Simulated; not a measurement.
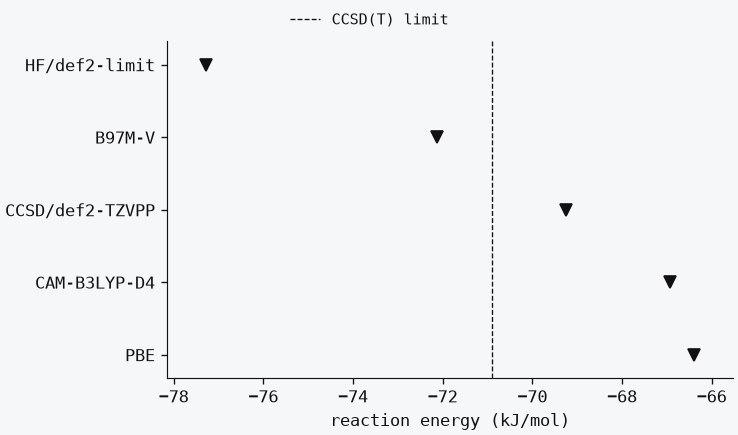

Electronic reaction energy of CH₅FGe (F[CH2][GeH3]) + BH₃S (BS) → BGeH₅S (B[S][GeH3]) + CH₃F (CF) (SMILES in brackets) at several levels (functionals in def2-TZVPP unless a basis is named), isolated molecules at PBE0-D4 triple-zeta geometries, minima by their frequencies, no zero-point or thermal terms. The line is frozen-core CCSD(T) at the basis limit (MP2 extrapolated from triple and quadruple zeta, plus CCSD(T) less MP2 in a smaller set). No dispersion term is added to PBE. The distance of CCSD/def2-TZVPP to the limit includes basis error.

**What range do the values span, the line included?**

From −77.3 kJ/mol (HF/def2-limit) to −66.4 kJ/mol (PBE).

**Give the values.**

| level | kJ/mol | less CCSD(T) limit |
| --- | --- | --- |
| HF/def2-limit | −77.3 | −6.4 |
| B97M-V | −72.1 | −1.2 |
| CCSD/def2-TZVPP | −69.3 | 1.7 |
| CAM-B3LYP-D4 | −66.9 | 4.0 |
| PBE | −66.4 | 4.5 |
| CCSD(T) limit | −70.9 | 0.0 |

Known limits of this run: no scalar relativity up to krypton; outer-core shells are correlated without core-valence functions, which makes the correlated values less sure.
